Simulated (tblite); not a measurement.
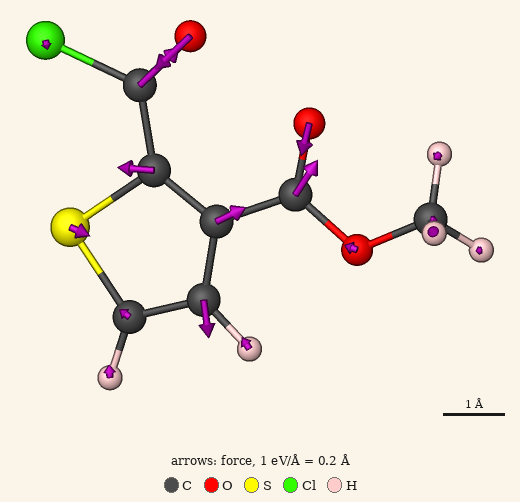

Starting geometry of C7H5ClO3S with the computed forces as purple arrows. Style: ball-and-stick. Shown at a tilt.

Computed with GFN2-xTB geometry optimisation, gas phase (tblite 0.8.0). 

Is this structure relaxed? If not, where do the atoms go?

It isn't relaxed: the largest force vector, on a C atom, is 4.92 eV/Å. The final displacements have little in common with the starting forces (cosine between the two patterns 0.16). The atom that moves furthest after the best rigid fit is an O atom (2.69 Å). Largest moves by element: O 2.69 Å, H 1.44 Å, Cl 1.24 Å, C 0.95 Å, S 0.41 Å. Among the contacts that change: Cl–S 3.160 → 3.024 Å, C–S 1.817 → 1.730 Å, C–S 1.785 → 1.707 Å, C–O 1.257 → 1.189 Å. Among the angles between lasting bonds that change: C–C–Cl 121.0° → 111.6°, O–C–C 119.9° → 110.7°, O–C–O 117.2° → 125.9°. Among other motions, torsion angles change about C–C by about 130°, C–O by about 85°. After 192 geometry steps the energy has fallen by 1.047 eV.
